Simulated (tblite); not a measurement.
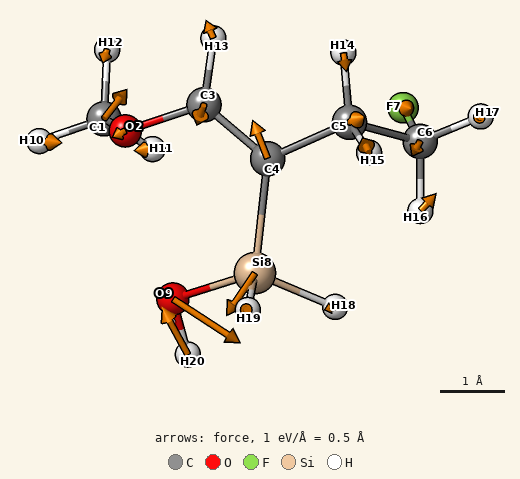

Starting geometry of C₅H₁₁FO₂Si with the computed forces as orange arrows. The picture is a ball-and-stick view, seen at a tilt.

Level of theory: GFN2-xTB geometry optimisation, gas phase (tblite). 

> What follows when this structure is relaxed?

It isn't relaxed: the largest force vector, on O9, is 2.59 eV/Å. The final displacements follow the starting forces only in part (cosine between the two patterns 0.30). H11 moves most after the best rigid fit: 1.27 Å. Largest moves by element: H 1.27 Å, O 0.93 Å, C 0.71 Å, Si 0.50 Å, F 0.43 Å. Some distances before and after: Si8–O9 1.692 → 1.621 Å, C4–Si8 1.835 → 1.887 Å, O9–H20 1.001 → 0.956 Å, C1–H12 1.122 → 1.095 Å. Among the angles between lasting bonds that change: Si8–O9–H20 106.4° → 117.7°, O2–C1–H10 112.7° → 106.6°, H18–Si8–H19 106.1° → 111.0°. Among other motions, groups turn about Si8–O9 by about 175°, O2–C3 by about 75°, C4–C5 by about 30°. Over 170 geometry steps the energy falls by 0.791 eV. Cost: 1.4 s on 1 thread of Arm Neoverse V1 (shared host).
